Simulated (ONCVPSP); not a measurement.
**Run report: Gd, pseudopotential generation**

System: gadolinium (Gd, Z = 64), core [Kr], reference valence 4d10 4f7 5s2 5p6 5d1 (an ion of charge +2), valence charge 28.
Method: ONCV potential, PBEsol, scalar-relativistic, made with ONCVPSP 4.0.1.

Input file:
```
# ATOM AND REFERENCE CONFIGURATION
# atsym  z   nc   nv     iexc    psfile
  Gd 64.00    8    5  -116133      upf
#
#   n    l    f
    1    0    2.00
    2    0    2.00
    2    1    6.00
    3    0    2.00
    3    1    6.00
    3    2   10.00
    4    0    2.00
    4    1    6.00
    4    2   10.00
    4    3    7.00
    5    0    2.00
    5    1    6.00
    5    2    1.00
#
# PSEUDOPOTENTIAL AND OPTIMIZATION
# lmax
    3
#
#   l,   rc,      ep,       ncon, nbas, qcut
    0    1.40    0.00    4    9    5.40
    1    2.15    0.00    3    7    6.50
    2    1.20    0.00    4    8   12.40
    3    1.20    0.00    4    9   14.30
#
# LOCAL POTENTIAL
# lloc, lpopt,  rc(5),   dvloc0
    4    3    0.80   -1.00
#
# VANDERBILT-KLEINMAN-BYLANDER PROJECTORs
# l, nproj, debl
    0    3    1.60
    1    3    0.60
    2    2    1.80
    3    2    2.80
#
# MODEL CORE CHARGE
# icmod, fcfact, rcfact
    2    1.22    0.95
#
# LOG DERIVATIVE ANALYSIS
# epsh1, epsh2, depsh
   -7.00    5.00    0.04
#
# OUTPUT GRID
# rlmax, drl
    6.00    0.01
#
# TEST CONFIGURATIONS
# ncnf
    4
# nvcnf
#   n    l    f
    6
    4    2   10.00
    4    3    7.00
    5    0    2.00
    5    1    6.00
    5    2    1.00
    6    0    2.00
#
    6
    4    2   10.00
    4    3    7.00
    5    0    2.00
    5    1    6.00
    5    2    1.00
    6    0    1.00
#
    5
    4    2   10.00
    4    3    7.00
    5    0    2.00
    5    1    6.00
    5    2    0.00
#
    5
    4    2   10.00
    4    3    6.00
    5    0    2.00
    5    1    6.00
    5    2    0.00
#
```

Run as:
```bash
oncvpsp.x < Gd.dat > Gd.out
```

Log (extracts):
```
ONCVPSP  (Optimized Norm-Conservinng Vanderbilt PSeudopotential)
scalar-relativistic version 4.0.1

#   n    l    f        energy (Ha)
    1    0    2.00    -1.8410643E+03
    2    0    2.00    -3.0441909E+02
    2    1    6.00    -2.7097975E+02
    3    0    2.00    -6.7872875E+01
    3    1    6.00    -5.7515565E+01
    3    2   10.00    -4.3839592E+01
    4    0    2.00    -1.4066570E+01
    4    1    6.00    -1.0652179E+01
    4    2   10.00    -5.9303726E+00
    4    3    7.00    -8.2668839E-01
    5    0    2.00    -2.3352518E+00
    5    1    6.00    -1.5066404E+00
    5    2    1.00    -5.5634277E-01

Reference configufation results
  iterations    29
  all-electron total energy (Ha)   -1.12665878D+04

Begin loop to  construct optimized pseudo wave functions
and semi-local pseudopoentials for all angular momenta

WARNING wellstate: negative energy specified for n= 6 l=  0
WARNING scattering state with energy  0.25000000
WARNING will be used for the first projector

   Wellstate for l =  0  n =  7
     eigenvalue =   0.2500
     asymptotic potential =   0.7500
     half-point radius =  4.4624

   Wellstate for l =  0  n =  8
     eigenvalue =   1.8500
     asymptotic potential =   2.3500
     half-point radius =  3.8798

Calculating optimized projector #   1

 for l=   0

    Fraction of norm inside rc  0.605109
    Optimizing pswf for qcut=   5.39 a_B^-1,  ecut=  14.50 Ha
    Residual kinetic energy error=  4.12D-03 Ha

    Energy error per electron        Cutoff
         Ha          eV             Ha
         0.01000     0.27211       12.84
         0.00100     0.02721       41.16
         0.00010     0.00272      113.93
         0.00001     0.00027      132.15

Calculating optimized projector #   2

 for l=   0

    Fraction of norm inside rc  0.039027
    Optimizing pswf for qcut=   5.39 a_B^-1,  ecut=  14.50 Ha
    Residual kinetic energy error=  1.29D-03 Ha

    Energy error per electron        Cutoff
         Ha          eV             Ha
         0.01000     0.27211       10.69
         0.00100     0.02721       15.00
         0.00010     0.00272       41.26
         0.00001     0.00027      108.29

Calculating optimized projector #   3

 for l=   0

    Fraction of norm inside rc  0.031674
    Optimizing pswf for qcut=   5.39 a_B^-1,  ecut=  14.50 Ha
    Residual kinetic energy error=  2.75D-03 Ha

    Energy error per electron        Cutoff
         Ha          eV             Ha
         0.01000     0.27211       12.04
         0.00100     0.02721       17.70
         0.00010     0.00272       51.16
         0.00001     0.00027      125.29

WARNING wellstate: negative energy specified for n= 6 l=  1
WARNING scattering state with energy  0.25000000
WARNING will be used for the first projector

   Wellstate for l =  1  n =  7
     eigenvalue =   0.2500
     asymptotic potential =   0.7500
     half-point radius =  5.5241

   Wellstate for l =  1  n =  7
     eigenvalue =   0.8500
     asymptotic potential =   1.3500
     half-point radius =  3.9380

Calculating optimized projector #   1

 for l=   1

    Fraction of norm inside rc  0.868676
    Optimizing pswf for qcut=   6.50 a_B^-1,  ecut=  21.12 Ha
    Residual kinetic energy error=  3.03D-07 Ha

    Energy error per electron        Cutoff
         Ha          eV             Ha
         0.01000     0.27211        5.22
         0.00100     0.02721       11.06
         0.00010     0.00272       15.10
         0.00001     0.00027       17.68

Calculating optimized projector #   2

 for l=   1

    Fraction of norm inside rc  0.065881
    Optimizing pswf for qcut=   6.50 a_B^-1,  ecut=  21.12 Ha
    Residual kinetic energy error=  4.20D-07 Ha

    Energy error per electron        Cutoff
         Ha          eV             Ha
         0.01000     0.27211        4.79
         0.00100     0.02721       10.10
         0.00010     0.00272       15.12
         0.00001     0.00027       18.07

Calculating optimized projector #   3

 for l=   1

    Fraction of norm inside rc  0.095240
    Optimizing pswf for qcut=   6.50 a_B^-1,  ecut=  21.12 Ha
    Residual kinetic energy error=  1.12D-06 Ha

    Energy error per electron        Cutoff
         Ha          eV             Ha
         0.01000     0.27211        5.36
         0.00100     0.02721       12.39
         0.00010     0.00272       16.32
         0.00001     0.00027       19.03

Calculating optimized projector #   1

 for l=   2

    Fraction of norm inside rc  0.975850
    Optimizing pswf for qcut=  12.41 a_B^-1,  ecut=  77.01 Ha
    Residual kinetic energy error=  4.06D-05 Ha

    Energy error per electron        Cutoff
         Ha          eV             Ha
         0.01000     0.27211       58.48
         0.00100     0.02721       66.89
         0.00010     0.00272       74.49
         0.00001     0.00027      150.87

Calculating optimized projector #   2

 for l=   2

    Fraction of norm inside rc  0.065674
    Optimizing pswf for qcut=  12.41 a_B^-1,  ecut=  77.01 Ha
    Residual kinetic energy error=  3.70D-05 Ha

    Energy error per electron        Cutoff
         Ha          eV             Ha
         0.01000     0.27211       52.08
         0.00100     0.02721       64.08
         0.00010     0.00272       73.45
         0.00001     0.00027      108.45

   Wellstate for l =  3  n =  6
     eigenvalue =   1.9733
     asymptotic potential =   2.4733
     half-point radius =  3.0356

Calculating optimized projector #   1

 for l=   3

    Fraction of norm inside rc  0.815172
    Optimizing pswf for qcut=  14.29 a_B^-1,  ecut= 102.07 Ha
    Residual kinetic energy error=  1.33D-05 Ha

    Energy error per electron        Cutoff
         Ha          eV             Ha
         0.01000     0.27211       77.02
         0.00100     0.02721       87.01
         0.00010     0.00272       95.07
         0.00001     0.00027      111.39

Calculating optimized projector #   2

 for l=   3

    Fraction of norm inside rc  0.045620
    Optimizing pswf for qcut=  14.29 a_B^-1,  ecut= 102.07 Ha
    Residual kinetic energy error=  1.71D-05 Ha

    Energy error per electron        Cutoff
         Ha          eV             Ha
         0.01000     0.27211       71.50
         0.00100     0.02721       84.85
         0.00010     0.00272       95.01
         0.00001     0.00027      114.27

Construct Vanderbilt / Kleinmman-Bylander projectors

B matrix Hermiticity error, ll=   0
   1   2   -2.5994E-04
   1   3    4.2780E-04
   2   3    5.6277E-05

  Orthonormal projector coefficients  4.2144E+01  1.5146E+01  2.3132E+00

B matrix Hermiticity error, ll=   1
   1   2   -1.3999E-04
   1   3   -2.1249E-04
   2   3   -2.3948E-05

  Orthonormal projector coefficients  1.6770E+01  2.2015E+00  2.3925E-01

B matrix Hermiticity error, ll=   2
   1   2    1.1904E-03

  Orthonormal projector coefficients -3.4511E+00 -2.2923E+00

B matrix Hermiticity error, ll=   3
   1   2   -4.5572E-04

  Orthonormal projector coefficients -1.2940E+01 -4.8112E+00

Model core correction analysis
  based on d2Exc/dn_idn_j

d2excae - all-electron derivatives

   -3.111298D-02   -2.244215D-02   -6.828448D-03   -4.343385D-03
   -1.409917D-03
   -2.244221D-02   -2.026436D-02   -1.249607D-02   -9.455064D-03
   -4.251907D-03
   -6.828378D-03   -1.249582D-02   -2.547798D-02   -2.247168D-02
   -1.116497D-02
   -4.343370D-03   -9.454879D-03   -2.247168D-02   -2.284401D-02
   -1.596749D-02
   -1.409918D-03   -4.251663D-03   -1.116423D-02   -1.596656D-02
   -2.589173D-02

d2excps - pseudofunction derivatives with no core correction

   -4.471114D-02   -3.213674D-02   -8.371406D-03   -6.090693D-03
   -2.120381D-03
   -3.213696D-02   -2.742715D-02   -1.435184D-02   -1.124863D-02
   -4.588199D-03
   -8.371370D-03   -1.435158D-02   -2.626521D-02   -2.257387D-02
   -1.126010D-02
   -6.090721D-03   -1.124849D-02   -2.257398D-02   -2.209502D-02
   -1.571052D-02
   -2.120414D-03   -4.587959D-03   -1.125938D-02   -1.570957D-02
   -2.598069D-02

rms 2nd derivative error    4.247229E-03

amplitude prefactor, scale prefactor
    3.6205    1.5910

d2excps - pseudofunction derivatives with core correction

   -3.287322D-02   -2.551244D-02   -7.766075D-03   -5.536449D-03
   -1.483943D-03
   -2.551248D-02   -2.327535D-02   -1.393986D-02   -1.089621D-02
   -4.288562D-03
   -7.766018D-03   -1.393960D-02   -2.621535D-02   -2.253427D-02
   -1.124414D-02
   -5.536455D-03   -1.089607D-02   -2.253437D-02   -2.206244D-02
   -1.569108D-02
   -1.483945D-03   -4.288318D-03   -1.124343D-02   -1.569013D-02
   -2.593982D-02

rms 2nd derivative error    1.345953E-03

Pseudoatom total energy -376.993565

Diagnostic tests using Vanderbilt-Kleinman-Bylander pseudopotentials
  1 or more projectors used as specified by nproj input data

   l    rcore       rmatch      e in        delta e   norm test  slope test

   0   1.4076835   1.4504238  -2.3352518  -0.0000176   1.0001390   1.0001691
   0   1.4076835   1.4504238   0.2500000   0.0000038   1.0004354   1.0004354
   0   1.4076835   1.4504238   1.8500000   0.0000277   1.0005421   1.0005421

   1   2.1525917   2.2179490  -1.5066404   0.0000015   1.0001106   1.0001194
   1   2.1525917   2.2179490   0.2500000   0.0000264   1.0002225   1.0002225
   1   2.1525917   2.2179490   0.8500000   0.0000426   1.0002277   1.0002277

   2   1.2049181   1.2415020  -5.9303726  -0.0000230   1.0004916   1.0004962
   2   1.2049181   1.2415020  -0.5563428   0.0000433   1.0001262   1.0001078

   3   1.2049181   1.2415020  -0.8266884   0.0000045   1.0002736   1.0002561
   3   1.2049181   1.2415020   1.9733116   0.0001153   1.0004885   1.0004885

 Testing for bound ghosts
   n   l    E NL Schr. Eq   E Basis Diag.   E Cutoff

       0                       -4.051687    225.51  WARNING - GHOST(-)
   1   0       -2.335269       -2.335063    225.51

   2   1       -1.506639       -1.506633     65.55

   3   2       -5.930396       -5.930394    239.35
   4   2       -0.556299       -0.441064    239.35

   4   3       -0.826684       -0.824499    340.12

 Testing for highly-localized positive-energy ghosts
       l    <radius>/rc     E Basis Diag.   E Cutoff

       1        0.215322        2.563863     65.55  WARNING - GHOST(+)

Test configuration 0

   n   l     f        eae           eps        diff
   1   0  2.0000-1841.06429095
   2   0  2.0000 -304.41909003
   2   1  6.0000 -270.97975132
   3   0  2.0000  -67.87287463
   3   1  6.0000  -57.51556492
   3   2 10.0000  -43.83959172
   4   0  2.0000  -14.06657003
   4   1  6.0000  -10.65217943
   4   2 10.0000   -5.93037262   -5.93039565   -2.30D-05
   4   3  7.0000   -0.82668839   -0.82668391    4.48D-06
   5   0  2.0000   -2.33525183   -2.33526944   -1.76D-05
   5   1  6.0000   -1.50664037   -1.50663883    1.55D-06
   5   2  1.0000   -0.55634277   -0.55629944    4.33D-05

    Total energies and differences
      AE_ref= -1.12665878D+04  AE_tst= -1.12665878D+04  dif=  0.00D+00
      PS_ref= -3.76993565D+02  PS_tst= -3.76993565D+02  dif=  1.93D-11
      PSP excitation error= -1.93D-11

Test configuration 1

   n   l     f        eae           eps        diff
   1   0  2.0000-1840.55421972
   2   0  2.0000 -303.91189634
   2   1  6.0000 -270.47236831
   3   0  2.0000  -67.36687445
   3   1  6.0000  -57.00953919
   3   2 10.0000  -43.33354473
   4   0  2.0000  -13.56030274
   4   1  6.0000  -10.14583502
   4   2 10.0000   -5.42402273   -5.42465767   -6.35D-04
   4   3  7.0000   -0.32090848   -0.32104183   -1.33D-04
   5   0  2.0000   -1.82886041   -1.82879997    6.04D-05
   5   1  6.0000   -1.00234872   -1.00231903    2.97D-05
   5   2  1.0000   -0.09388833   -0.09388607    2.26D-06
   6   0  2.0000   -0.15246385   -0.15245446    9.39D-06

    Total energies and differences
      AE_ref= -1.12665878D+04  AE_tst= -1.12672757D+04  dif= -6.88D-01
      PS_ref= -3.76993565D+02  PS_tst= -3.77681697D+02  dif= -6.88D-01
      PSP excitation error=  1.65D-04

Test configuration 2

   n   l     f        eae           eps        diff
   1   0  2.0000-1840.78921676
   2   0  2.0000 -304.14575020
   2   1  6.0000 -270.70629258
   3   0  2.0000  -67.60039839
   3   1  6.0000  -57.24307135
   3   2 10.0000  -43.56706461
   4   0  2.0000  -13.79391505
   4   1  6.0000  -10.37946478
   4   2 10.0000   -5.65763261   -5.65801945   -3.87D-04
   4   3  7.0000   -0.55436246   -0.55443627   -7.38D-05
   5   0  2.0000   -2.06258721   -2.06256770    1.95D-05
   5   1  6.0000   -1.23573325   -1.23572476    8.49D-06
   5   2  1.0000   -0.30995703   -0.30993808    1.89D-05
   6   0  1.0000   -0.34166530   -0.34165619    9.11D-06

    Total energies and differences
      AE_ref= -1.12665878D+04  AE_tst= -1.12670305D+04  dif= -4.43D-01
      PS_ref= -3.76993565D+02  PS_tst= -3.77436366D+02  dif= -4.43D-01
      PSP excitation error=  1.09D-04

Test configuration 3

   n   l     f        eae           eps        diff
   1   0  2.0000-1841.48125583
   2   0  2.0000 -304.83811028
   2   1  6.0000 -271.39885983
   3   0  2.0000  -68.28726683
   3   1  6.0000  -57.93001612
   3   2 10.0000  -44.25480413
   4   0  2.0000  -14.48092876
   4   1  6.0000  -11.06690527
   4   2 10.0000   -6.34576070   -6.34636851   -6.08D-04
   4   3  7.0000   -1.24011664   -1.24033998   -2.23D-04
   5   0  2.0000   -2.74646710   -2.74600276    4.64D-04
   5   1  6.0000   -1.90659129   -1.90628175    3.10D-04

    Total energies and differences
      AE_ref= -1.12665878D+04  AE_tst= -1.12658604D+04  dif=  7.27D-01
      PS_ref= -3.76993565D+02  PS_tst= -3.76266118D+02  dif=  7.27D-01
      PSP excitation error= -8.66D-05

Test configuration 4

   n   l     f        eae           eps        diff
   1   0  2.0000-1842.24710748
   2   0  2.0000 -305.63090949
   2   1  6.0000 -272.18775364
   3   0  2.0000  -69.11556249
   3   1  6.0000  -58.75747909
   3   2 10.0000  -45.07923746
   4   0  2.0000  -15.27963861
   4   1  6.0000  -11.85740162
   4   2 10.0000   -7.12293659   -7.11429454    8.64D-03
   4   3  6.0000   -1.97158415   -1.95866108    1.29D-02
   5   0  2.0000   -3.35142467   -3.34731064    4.11D-03
   5   1  6.0000   -2.46978797   -2.47102161   -1.23D-03

    Total energies and differences
      AE_ref= -1.12665878D+04  AE_tst= -1.12642603D+04  dif=  2.33D+00
      PS_ref= -3.76993565D+02  PS_tst= -3.74673215D+02  dif=  2.32D+00
      PSP excitation error=  7.07D-03
```

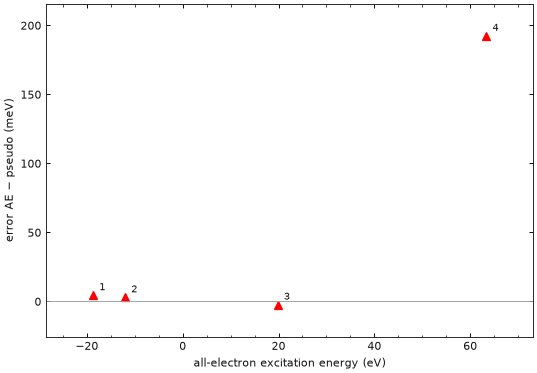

**Figure 1.** Errors, all-electron minus pseudo, of the energies of valence configurations relative to the unpolarised reference 4d10 4f7 5s2 5p6 5d1. Points: 1 = 4d10 4f7 5s2 5p6 5d1 6s2; 2 = 4d10 4f7 5s2 5p6 5d1 6s1; 3 = 4d10 4f7 5s2 5p6 5d0; 4 = 4d10 4f6 5s2 5p6 5d0.

- Worst configuration: 4d10 4f6 5s2 5p6 5d0 (charge +4): the error is +192 meV on an all-electron energy of +63.33 eV relative to the reference, or 0.3 %.
- Errors in meV: 4d10 4f7 5s2 5p6 5d1 6s2: +4.5; 4d10 4f7 5s2 5p6 5d1 6s1: +3.0; 4d10 4f7 5s2 5p6 5d0: -2.4; 4d10 4f6 5s2 5p6 5d0: +192.
- Configurations within 10 meV and within 50 meV: 3 and 3 of 4. The potential isn't sound: its ghost test gives GHOST(-) flagged for s at -110.3 eV; GHOST(+) flagged for p at 69.8 eV.

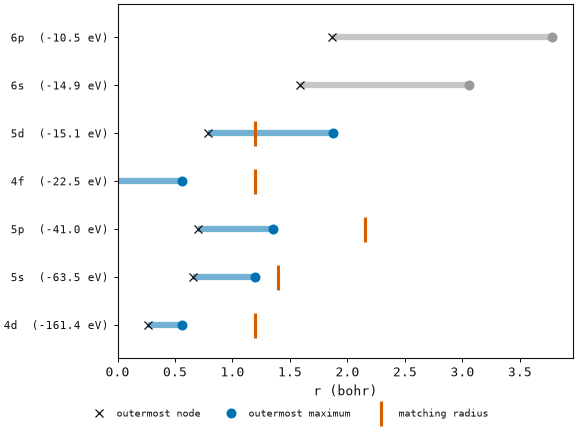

**Figure 2.** Outer shells of the all-electron reference atom: each bar runs from the outermost node (or the nucleus) to the outermost maximum of u(r); the tick is the radius chosen for the pseudo-wave. Shells without a tick have no pseudo-wave of their own. Levels, nodes and maxima are from ld1.x, scalar-relativistic.

- Radii against the shells: 4d: 1.20 bohr, outside the maximum; 5s: 1.40 bohr, outside the maximum; 5p: 2.15 bohr, outside the maximum; 4f: 1.20 bohr, outside the maximum; 5d: 1.20 bohr, between node and maximum.

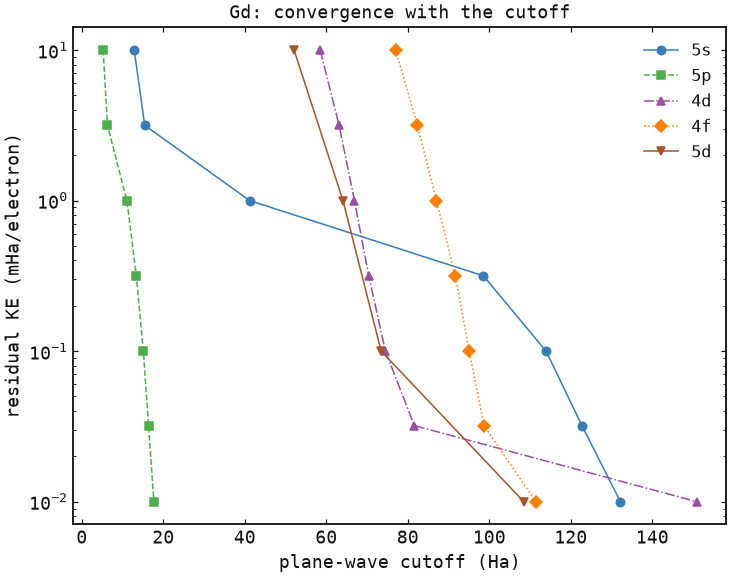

**Figure 3.** Residual kinetic energy of the pseudo-waves (the first of each channel, and further valence shells) beyond the plane-wave cutoff, as the generator prints it.

- Cutoffs for the occupied states: 87 Ha for 1 mHa and 114 Ha for 0.1 mHa per electron. The first is set by 4f.
- Hardest wave at 1 mHa per electron: 4f, with rc = 1.20 bohr and qcut = 14.3 1/bohr. The optimisation minimises, but can't always remove, the kinetic energy above qcut²/2 = 102.2 Ha, and a larger rc would as a rule soften the wave at some cost in transferability.
- Cutoffs for 1 mHa per electron: 4f: 87 Ha; 4d: 67 Ha; 5d: 64 Ha; 5s: 41 Ha; 5p: 11 Ha.

Key numbers:

- outcome: generated, with a ghost state
- cutoffs needed: 87 Ha and 114 Ha (the cutoffs at which the residual kinetic energy of the hardest occupied pseudo-wave falls to 1 and 0.1 mHa per electron)
- ghost test: GHOST(-) flagged for s at -110.3 eV; GHOST(+) flagged for p at 69.8 eV
- largest excitation error: +192 meV (all-electron minus pseudo) for 4d10 4f6 5s2 5p6 5d0, out of 4 test configurations
- rms error of d²Exc/dni dnj: 4.25 mHa without and 1.35 mHa with the model core
- range over which the phases arctan(r R′/R) at the test radius agree within 0.05 rad (a looser test near the poles than one of phase shifts): p: over the whole range computed; d: over the whole range computed; f: over the whole range computed; s: not judged, the stored energies step over a narrow level
- hardware: 1 CPU thread, shared host
- wall time: 9.2 s

Remarks:

The potential has a bound ghost state, so it can't be used as it stands. Warnings of the program, in the generation or the tests: wellstate: negative energy specified for n= 6 l= 0; wellstate: negative energy specified for n= 6 l= 1.
